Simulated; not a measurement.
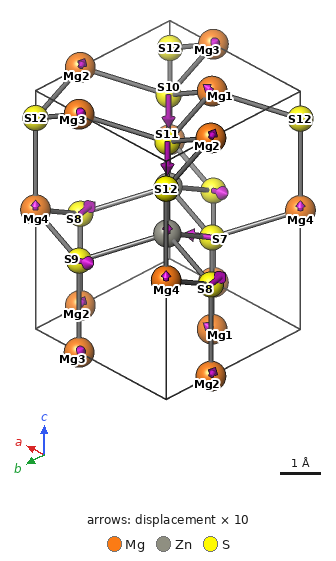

A relaxation of solid Mg2ZnS3 (a generated structure, set up in P31m) (coarse preliminary run). The starting structure is drawn; purple arrows show the displacements (the part carried along by the change of the cell is left out), 10 times their true length.

A ball-and-stick model of the cell of the calculation, seen from a free direction.

The calculation used DFT PBE, scalar-relativistic, plane waves, PAW. Set-up: plane-wave cutoff 420 eV; k-point mesh 3 × 3 × 4; occupations gaussian; smearing width 0.1 eV; no spin polarisation; cell and atoms relaxed; force threshold 0.04 eV/Å; at most 70 steps.

### Which element moves most?

Sulfur: up to 0.090 Å, against 0.030 Å for zinc.

### Describe the change and its energy.

The largest moves relative to the cell, 0.090 Å, are those of S atoms. Largest moves by element: S 0.090 Å, Zn 0.030 Å, Mg 0.030 Å. Cell: a = b 6.636 → 6.895 Å (+3.9 %), c 6.267 → 6.449 Å (+2.9 %). Volume +11.1 %. Near-neighbour distances that change, for instance: Mg–S 2.326 → 2.492 Å, Mg–S 2.326 → 2.441 Å, Mg–S 2.413 → 2.476 Å, S–Zn 2.326 → 2.386 Å. Among the angles between lasting bonds that change: Mg–S–Zn 108.0° → 110.4°, Mg–S–Mg 110.9° → 108.5°, Zn–S–Zn 110.9° → 113.0°. The space group stays P31m (No. 157). The energy falls by 0.798 eV per cell of the calculation in 4 accepted moves (5 points after the start). The largest force component goes from 0.94 to 0.0058 eV/Å. The pressure goes from 8.00 to 0.01 GPa. At 1 point the geometry stayed and the basis and grid were re-selected for the new cell (energy shift of 4.5 meV per cell of the calculation at most each time).

The PBE cell relaxation behind this (12 atoms in its input) needed 1.7 min of wall time on one thread of Arm Neoverse V1, with a peak memory of 0.5 GiB. Launch command: `dft run input.yaml --threads 1 --pin off --max-ram 2560MiB --backend cpu --events-out ev --progress --plain --runs-dir out`. The host was shared with other jobs. The program was a development build.
